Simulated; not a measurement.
# 1T-CaF₂ bilayer: electron bands in an electric field

1T-CaF₂ bilayer, with a = 3.724 Å in the plane. Calculated with the PBE functional (a plane-wave cutoff of 420 eV and 18 × 18 × 1 k-points). The field stands at right angles to the layer. Each panel has its zero at its own valence-band top.

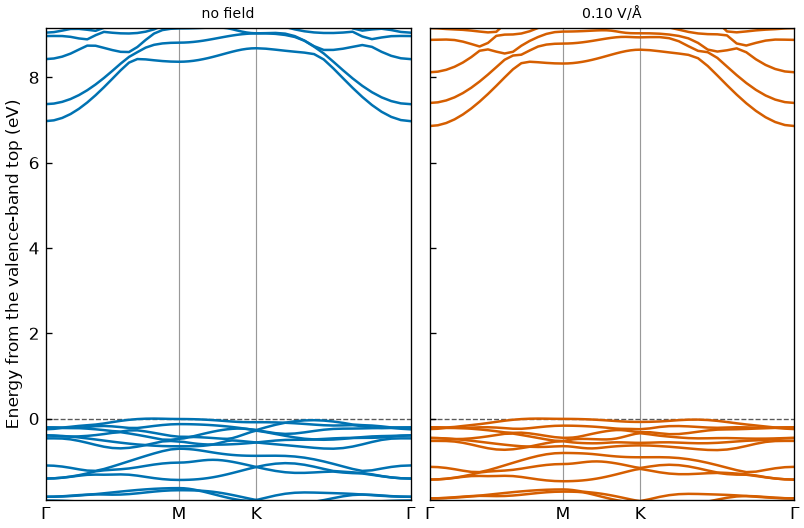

| field | gap on the path (eV) | smallest vertical gap (eV) | valence top | conduction bottom |
| --- | --- | --- | --- | --- |
| no field | 6.98 | 7.18 | between M and Γ (about 19 % of the way from M) | Γ |
| 0.10 V/Å | 6.86 | 7.06 | between M and Γ (about 19 % of the way from M) | Γ |

The gap on this path is largest with no field, 6.98 eV, and smallest with 0.10 V/Å, 6.86 eV. PBE as a rule gives too small a gap, so the measured one is probably larger.

Run times and hardware (PBE-D4, CaF2, 6 atoms, k-mesh 18×18×1, cutoff 420 eV), all on 4 threads of Intel Xeon Platinum 8488C (Sapphire Rapids), shared host:

| run | wall time |
| --- | --- |
| SCF, bands and DOS | 15 s |
| SCF and bands (altered settings) | 9.5 s |
